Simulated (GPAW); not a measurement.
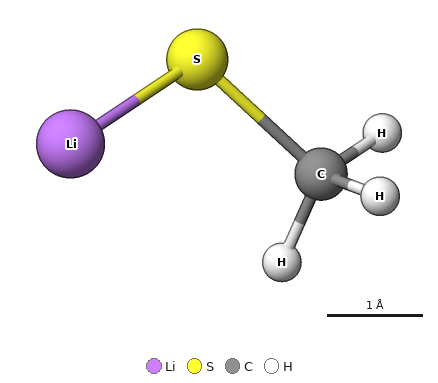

Figure 1. The structure as given in the input (ball-and-stick view, seen at a tilt). Sticks mark near contacts.

# Property calculation of CH3LiS

System: CH3LiS, SMILES [Li][S]C.
Method: LDA (PW92)/real-space grid, scalar-relativistic datasets (GPAW 26.7.0).

The geometry comes from this level: PBE0-D4/def2-TZVP.

**Input (calc.py)**
```python
import numpy as np
from ase import Atoms
from ase.units import Debye
from gpaw import GPAW

system = Atoms(["Li", "S", "C", "H", "H", "H"],
    positions=[[ -0.494400,  -2.350700,   1.017300],
               [ -1.086700,  -0.738300,  -0.248500],
               [  0.207600,   0.544000,  -0.201600],
               [  1.180800,   0.155200,  -0.507000],
               [ -0.067000,   1.338000,  -0.897700],
               [  0.301800,   0.987700,   0.791300]])
system.center(vacuum=5.5)

gpaw_calc = GPAW(mode="fd", xc="LDA", h=0.2, maxiter=100, txt="-")
system.calc = gpaw_calc

energy = system.get_potential_energy()
print(f"Energy                  {energy:.5f} eV")
forces = system.get_forces()
print("Forces (eV/Ang)")
for symbol, f in zip(system.symbols, forces):
    print(f'{symbol:2} {f[0]:9.4f} {f[1]:9.4f} {f[2]:9.4f}')
dipole = system.get_dipole_moment() / Debye
print(f"Dipole: {np.linalg.norm(dipole):.3f} D")
homo, lumo = gpaw_calc.get_homo_lumo()
print(f"HOMO: {homo:.3f} eV")
print(f"LUMO = {lumo:.3f} eV")
print(f"Gap: {lumo - homo:.3f} eV")
```

Run on 1 thread of Arm Neoverse V2, 24 GiB of memory available, shared host.

Run as:
```bash
OMP_NUM_THREADS=1 python calc.py
```

**Log**
```
__  _  _
 | _ |_)|_||  |
 |__||  | ||/\| - 26.7.0

units:  Angstrom and eV
cores:  1
OpenMP: False

Versions:
  Python: 3.12.14
  ASE:    3.29.0
  Numpy:  2.5.5
  Scipy:  1.18.1
  Libxc:  7.0.0

        _gpaw.cpython-312-aarch64-linux-gnu.so

Input parameters:
  mode=FD(),
  h=0.2,
  maxiter=100,
  xc=XC(name='LDA')

Diagonalizing LCAO Hamiltonian
Converting LCAO to fd mode
          .--------------------------------.
         /|                                |
        / |                                |
       /  |                                |
      /   |                                |
     /    |                                |
    /     |                                |
   /      |                                |
  /       |                                |
 *        |                                |
 |        |                                |
 |        |             H                  |
 |        |         Li C                   |
 |        |        S   H H                 |
 |        |                                |
 |        |                                |
 |        .--------------------------------.
 |       /                                /
 |      /                                /
 |     /                                /
 |    /                                /
 |   /                                /
 |  /                                /
 | /                                /
 |/                                /
 *--------------------------------*

Atoms  # Å, Bohr magnetons
|   | symbol |        x |        y |        z |    initial magnetic moments |
|---|--------|----------|----------|----------|-----------------------------|
| 0 |     Li | 6.092300 | 5.500000 | 7.415000 | ( 0.0000,  0.0000,  0.0000) |
| 1 |      S | 5.500000 | 7.112400 | 6.149200 | ( 0.0000,  0.0000,  0.0000) |
| 2 |      C | 6.794300 | 8.394700 | 6.196100 | ( 0.0000,  0.0000,  0.0000) |
| 3 |      H | 7.767500 | 8.005900 | 5.890700 | ( 0.0000,  0.0000,  0.0000) |
| 4 |      H | 6.519700 | 9.188700 | 5.500000 | ( 0.0000,  0.0000,  0.0000) |
| 5 |      H | 6.888500 | 8.838400 | 7.189000 | ( 0.0000,  0.0000,  0.0000) |

Unit cell  # Å
| periodic |         x |         y |         z |   lengths |    angles |
|----------|-----------|-----------|-----------|-----------|-----------|
|       no | 13.267500 |  0.000000 |  0.000000 | 13.267500 | 90.000000 |
|       no |  0.000000 | 14.688700 |  0.000000 | 14.688700 | 90.000000 |
|       no |  0.000000 |  0.000000 | 12.915000 | 12.915000 | 90.000000 |

Number of symmetries: 1
Symmetry operations  # r_c * U_cc + t_c -> r_c
|   | kind |            matrix            |
|---|------|------------------------------|
| 0 |  E   |  1, 0, 0,  0, 1, 0,  0, 0, 1 |

BZ-sampling:
  Number of BZ points: 1
  Number of IBZ points: 1

  Monkhorst-Pack size: [1, 1, 1]
  Monkhorst-Pack shift: [0, 0, 0]

K-points  # in reciprocal-cell coordinates
|   |                                coordinates |     weight |
|---|--------------------------------------------|------------|
| 0 | (  0.00000000,   0.00000000,   0.00000000) | 1.00000000 |

Uniform wave function grid shape: (np.int64(67), np.int64(71), np.int64(63))
Spin-components: 1 (collinear spins)
Bands:           13
Projectors:      22
Spin-degeneracy: 2
Datatype:        float64

  Storage: CPU
  Wave functions: 31_167_864 bytes (31_167_864 per core)

Parallelization:
  kpt:    1
  domain: 1
  band:   1

Density:
  Valence electrons: 14.0
  Components: 1
  Grid points: [68 72 64]
  Charge: 0.0  # |e|

Potential:
  Grid points: [68 72 64]

species:
  Li:
    name:    Lithium
    Z:       3.0
    valence: 1
    core:    2
    charge:  0.0  # [|e|]
    file:    Li.LDA.gz
    compensation charges:
      type: gauss
      rc: 0.33  # [Å]
      lmax: 2
    cutoffs:
      filter: 1.91  # [Å]
      core: 2.55  # [Å]
    projectors
    | kind |    occ | energy [eV] | rcut [Å] |
    |------|--------|-------------|----------|
    |   2s |  1.000 |      -2.874 |    1.058 |
    |   2p |  0.000 |      -1.126 |    1.058 |
    |    s |        |      24.338 |    1.058 |

    Using partial waves for Li as LCAO basis

  S:
    name:    Sulfur
    Z:       16.0
    valence: 6
    core:    10
    charge:  0.0  # [|e|]
    file:    S.LDA.gz
    compensation charges:
      type: gauss
      rc: 0.24  # [Å]
      lmax: 2
    cutoffs:
      filter: 1.77  # [Å]
      core: 1.66  # [Å]
    projectors
    | kind |    occ | energy [eV] | rcut [Å] |
    |------|--------|-------------|----------|
    |   3s |  2.000 |     -17.278 |    0.974 |
    |   3p |  4.000 |      -7.106 |    0.979 |
    |    s |        |       9.933 |    0.974 |
    |    p |        |      20.105 |    0.979 |
    |    d |        |       0.000 |    0.900 |

    Using partial waves for S as LCAO basis

  C:
    name:    Carbon
    Z:       6.0
    valence: 4
    core:    2
    charge:  0.0  # [|e|]
    file:    C.LDA.gz
    compensation charges:
      type: gauss
      rc: 0.20  # [Å]
      lmax: 2
    cutoffs:
      filter: 1.14  # [Å]
      core: 1.14  # [Å]
    projectors
    | kind |    occ | energy [eV] | rcut [Å] |
    |------|--------|-------------|----------|
    |   2s |  2.000 |     -13.639 |    0.635 |
    |   2p |  2.000 |      -5.414 |    0.635 |
    |    s |        |      13.573 |    0.635 |
    |    p |        |      21.797 |    0.635 |
    |    d |        |       0.000 |    0.635 |

    Using partial waves for C as LCAO basis

  H:
    name:    Hydrogen
    Z:       1.0
    valence: 1
    core:    0
    charge:  0.0  # [|e|]
    file:    H.LDA.gz
    compensation charges:
      type: gauss
      rc: 0.15  # [Å]
      lmax: 2
    cutoffs:
      filter: 0.85  # [Å]
      core: 0.53  # [Å]
    projectors
    | kind |    occ | energy [eV] | rcut [Å] |
    |------|--------|-------------|----------|
    |   1s |  1.000 |      -6.353 |    0.476 |
    |    s |        |      20.858 |    0.476 |
    |    p |        |       0.000 |    0.476 |

    Using partial waves for H as LCAO basis

Reference energy: -12079.382152  # eV

eigensolver:
  PPCG
  Converge bands: occupied
  niter=2

density mixing:
  MSR1-Mixer
  Pratt-step length: 0.05
  Maximum mixing coefficient: 0.75
  Old densities: 10
  SVD Regularization: 0.005
  Good broyden scale: 1.0
  Trust region scale: 1.0
  Backstep threshold: 4.0
  History deletion threshold: 6.0
  Fourier metric: weight=20.0, sigma=0.015

occupation numbers:
  # Zero width

FastPoissonSolver using
    Stencil: 6*3+1=19 point O(h^6) finite-difference Laplacian
    FFT axes: []
    FST axes: [np.int64(2), np.int64(0), np.int64(1)]

xc functional:
  name: None
interpolation: tri-quintic # 5. degree polynomial

Initialization done in: 1.728 s

convergence criteria:
- Maximum [total energy] change in last 3 cyles: 0.0005 eV / valence electron
- Maximum integral of absolute [dens]ity change: 0.0001 electrons / valence electron
- Maximum integral of absolute [eigenst]ate change: 4e-08 eV^2 / valence electron
maximum number of iterations: 100

SCF iterations
|iter     |     time |      energy | eigst |  dens |
|---------|----------|-------------|-------|-------|
|iter:   1| 00:00:02 |  -30.581395 | +1.09 |       |
|iter:   2| 00:00:03 |  -29.971354 | -0.04 | -0.57 |
|iter:   3| 00:00:04 |  -27.057313 | +0.50 | -0.61 |
|iter:   4| 00:00:05 |  -27.011592 | -0.20 | -1.19 |
|iter:   5| 00:00:06 |  -27.016002 | -1.13 | -1.60 |
|iter:   6| 00:00:07 |  -27.017170c| -1.94 | -2.15 |
|iter:   7| 00:00:08 |  -27.017382c| -2.82 | -2.71 |
|iter:   8| 00:00:09 |  -27.017409c| -3.48 | -3.14 |
|iter:   9| 00:00:10 |  -27.017411c| -4.24 | -3.63 |
|iter:  10| 00:00:11 |  -27.017412c| -4.77 | -3.98 |
|iter:  11| 00:00:12 |  -27.017412c| -5.44 | -4.22c|
|iter:  12| 00:00:13 |  -27.017412c| -6.13 | -4.83c|
|iter:  13| 00:00:14 |  -27.017412c| -6.81 | -5.18c|
|iter:  14| 00:00:15 |  -27.017412c| -7.40c| -5.54c|

Converged in 14 steps
SCF loop duration: 12.985 s (0.928 s/step)
Energy contributions relative to reference atoms: (reference = -12079.382152)

Energy contributions:
  Kinetic:          28.535380
  Coulomb:         -29.639759
  Zero:              0.265714
  External:          0.000000
  Xc:              -26.178747
  Entropy:           0.000000
  Spinorbit:         0.000000
  ----------------------------
  Free energy:     -27.017412
  Extrapolated:    -27.017412

dipole moment: (0.505266, -0.936227, 0.831870)  # |e|*Ang

Fermi level: -2.898
Eigenvalues  # (at kpt = [0.000, 0.000, 0.000])
| band index |      eig [eV] | occ [0-2] |
|------------|---------------|-----------|
|          0 |       -17.559 |     2.000 |
|          1 |       -13.828 |     2.000 |
|          2 |        -9.393 |     2.000 |
|          3 |        -9.383 |     2.000 |
|          4 |        -7.674 |     2.000 |
|          5 |        -4.637 |     2.000 |
|          6 |        -4.206 |     2.000 |
|          7 |        -1.590 |     0.000 |
|          8 |        -0.652 |     0.000 |
|          9 |        -0.172 |     0.000 |
|         10 |         0.308 |     0.000 |
|         11 |         0.847 |     0.000 |
|         12 |         1.130 |     0.000 |

Gap: 2.616 eV
Transition (v -> c):
  (s=0, k=0, n=6, [0.00, 0.00, 0.00]) -> (s=0, k=0, n=7, [0.00, 0.00, 0.00])
No difference between direct/indirect transitions
vacuum-level: 0.000  # V
Energy                  -27.01741 eV

Forces  # eV/Ang
|        x |        y |        z |
|----------|----------|----------|
|  0.00598 | -0.00082 |  0.00631 |  # Li   0
|  0.09420 |  0.08387 | -0.03745 |  # S    1
| -0.24649 | -0.27370 |  0.02530 |  # C    2
|  0.22542 | -0.08204 | -0.05672 |  # H    3
| -0.07794 |  0.20425 | -0.16689 |  # H    4
|  0.01672 |  0.09649 |  0.21717 |  # H    5

Force computation time: 0.051  # s
Forces (eV/Ang)
Li    0.0060   -0.0008    0.0063
S     0.0942    0.0839   -0.0374
C    -0.2465   -0.2737    0.0253
H     0.2254   -0.0820   -0.0567
H    -0.0779    0.2043   -0.1669
H     0.0167    0.0965    0.2172
Dipole: 6.487 D
HOMO: -4.206 eV
LUMO = -1.590 eV
Gap: 2.616 eV
```

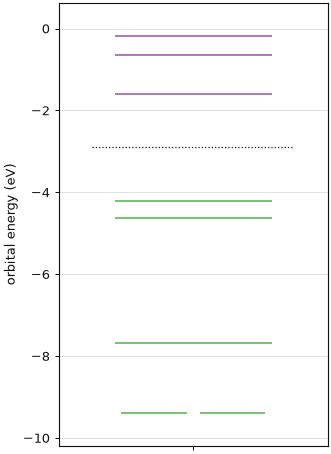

Figure 2. Orbital energies near the frontier; the dotted line parts filled from empty levels, and levels within 0.02 eV of each other stand side by side. Highest filled −4.21 eV, lowest empty −1.59 eV, 2.62 eV apart.

**Key numbers**

| quantity | value |
| --- | --- |
| outcome | converged |
| energy relative to the program's reference atoms | −27.0174 eV |
| largest force | 0.369 eV/Å |
| HOMO | −4.21 eV |
| LUMO | −1.59 eV |
| dipole moment | 6.49 D |
| wall time | 15 s |
| peak memory | 0.67 GiB |
